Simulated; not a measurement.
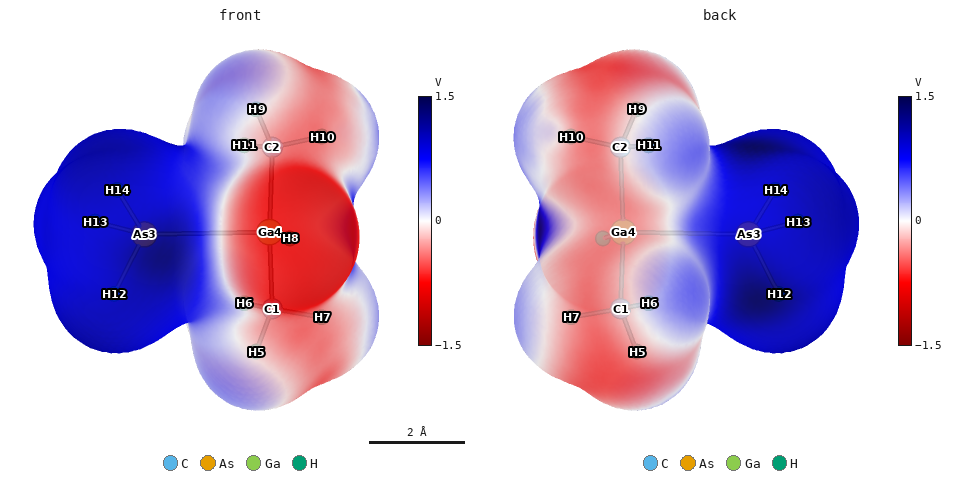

*C2H10AsGa. The electrostatic potential painted on the density surface at 0.002 e/bohr³, seen from the front and from behind; red is negative and blue positive.*

Geometry: PBE0-D4/def2-SVP.

Level of theory: isolated molecule in a Gaussian basis; Kohn-Sham density functional theory, functional PBE0.

The calculation's input:

```
crystal:
  periodic: [false, false, false]
  atoms:
    - symbol: C
      position_ang: [-1.562390, -0.271391, 0.268826]
    - symbol: C
      position_ang: [-1.370791, -2.694623, -2.146995]
    - symbol: As
      position_ang: [0.629213, 0.244990, -2.506376]
    - symbol: Ga
      position_ang: [-0.472673, -1.545603, -0.797457]
    - symbol: H
      position_ang: [-0.952881, 0.509470, 0.749353]
    - symbol: H
      position_ang: [-2.346561, 0.214898, -0.332566]
    - symbol: H
      position_ang: [-2.069731, -0.826900, 1.075711]
    - symbol: H
      position_ang: [0.933014, -2.004920, -0.222626]
    - symbol: H
      position_ang: [-0.667296, -3.126104, -2.875736]
    - symbol: H
      position_ang: [-1.856759, -3.538662, -1.628935]
    - symbol: H
      position_ang: [-2.158039, -2.154248, -2.695979]
    - symbol: H
      position_ang: [1.327222, 1.478054, -1.973472]
    - symbol: H
      position_ang: [-0.206193, 0.965674, -3.544491]
    - symbol: H
      position_ang: [1.734298, -0.177777, -3.450431]
basis:
  gaussian:
    orbitals: def2-SVPD
hamiltonian:
  xc: {name: PBE0}
output:
  forces: true
  orbitals: {seedname: orbitals}
```

Command:

```sh
dft run input.yaml --threads 2 --pin off --max-ram 6090MiB --events-out events.jsonl --progress --plain --runs-dir runs
```

Question: Where is the surface potential most negative and most positive?

Answer: The most negative region (about −0.9 V) lies over H8, the most positive (about +1.4 V) over As3.

Question: How polar is the molecule by this calculation?

Answer: Its dipole moment is 2.99 D.

Run time: the run behind this (14 atoms in its input) took 11 s on 2 threads of Arm Neoverse V1. The host was shared, and the program was a development build.
